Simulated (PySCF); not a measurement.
**GaNH4: a changed input and its effect**

System: GaNH4.
Method of run 1: RKS PBE-D4/def2-TZVPP, density fitting (PySCF 2.14.0).

The geometry comes from this level: PBE0-D4/def2-TZVP. Text and figures count atoms from 1; the logs count them from 0 in places.

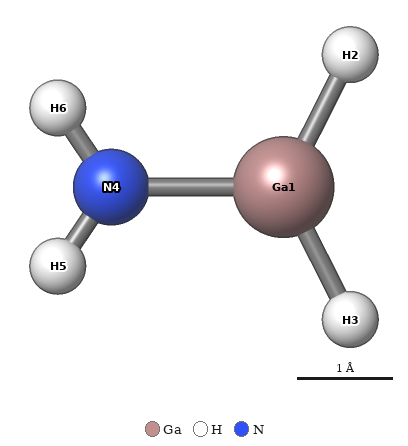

**Figure 1.** The input geometry (ball-and-stick view, seen on its broad side; atoms are numbered from 1 in the order of the input). Sticks mark near contacts. Bond lengths as drawn: Ga–H 1.56 Å, Ga–N 1.81 Å and H–N 1.01 Å.

## Input, run 1
```python
import json, numpy as np
from pyscf import gto, scf, dft, mp, cc
EV, BOHR = 27.211386245988, 0.529177210903
mol = gto.M(atom="""
Ga -0.964302 0.386371 -0.007828
H -0.882725 1.814250 -0.633939
H -1.917542 -0.768490 -0.449574
N 0.160360 0.034377 1.370248
H 0.200511 -0.846493 1.853634
H 0.819851 0.696517 1.741609
""", basis="def2-tzvpp", charge=0, spin=0, max_memory=7225, verbose=0)
def mean_field(mol, dm=None):
    mf = dft.RKS(mol, xc="pbe").density_fit()
    mf.conv_tol = 1e-9; mf.grids.level = 4
    mf.kernel(dm0=dm)
    if not mf.converged: mf = mf.newton().run(mf.mo_coeff, mf.mo_occ)
    assert mf.converged
    return mf
def d4(mol):
    from pyscf.dispersion.dftd4 import DFTD4Dispersion
    real = gto.M(atom=[(mol.atom_pure_symbol(i), mol.atom_coord(i)) for i in range(6)], unit='B', charge=mol.charge, spin=None, basis='def2-svp', verbose=0)
    r = DFTD4Dispersion(real, xc="pbe", atm=True).get_dispersion(grad=True); return r["energy"], r["gradient"]
def energy_and_gradient(mol, dm=None):
    mf = mean_field(mol, dm); e, g = d4(mol)
    return mf, (mf.e_tot + e) * EV, (mf.nuc_grad_method().kernel()[:6] + g) * EV / BOHR
out = {}
mf = mean_field(mol); e = d4(mol)[0]
out.update(energy=(mf.e_tot + e) * EV, converged=True, dispersion=e * EV)
out['s2'] = mf.spin_square()[0]; out['nelec'] = mol.nelec
print(f"Total energy {out['energy']:.6f} eV, <S^2> {out['s2']:.4f}")
json.dump(out, open("out.json", "w"), default=float)
```

Launched with:
```bash
OMP_NUM_THREADS=4 python run.py
```

Hardware: 4 threads of Arm Neoverse V1, 23 GiB of memory available, shared host.

## Output (run 1)
```
Total energy -53924.191323 eV, <S^2> 0.0000
```

The input of run 2 differs as follows (lines with − go, lines with + come):
```diff
-    mf = dft.RKS(mol, xc="pbe").density_fit()
+    mf = dft.RKS(mol, xc="pbe0").density_fit()
-    r = DFTD4Dispersion(real, xc="pbe", atm=True).get_dispersion(grad=True); return r["energy"], r["gradient"]
+    r = DFTD4Dispersion(real, xc="pbe0", atm=True).get_dispersion(grad=True); return r["energy"], r["gradient"]
```

Predict how the results change.

The total energies belong to different models, so their difference says nothing on which is more stable or more accurate. The functional changes from PBE to PBE0.

## Output (run 2)
```
Total energy -53925.396814 eV, <S^2> 0.0000
```

## The two runs side by side

| quantity | run 1 | run 2 |
| --- | --- | --- |
| outcome | converged | converged |
| total energy (hartree) | −1981.677480 | −1981.721781 |
| basis functions | 135 | 135 |
| wall time (shared host) | 5.1 s | 4.5 s |
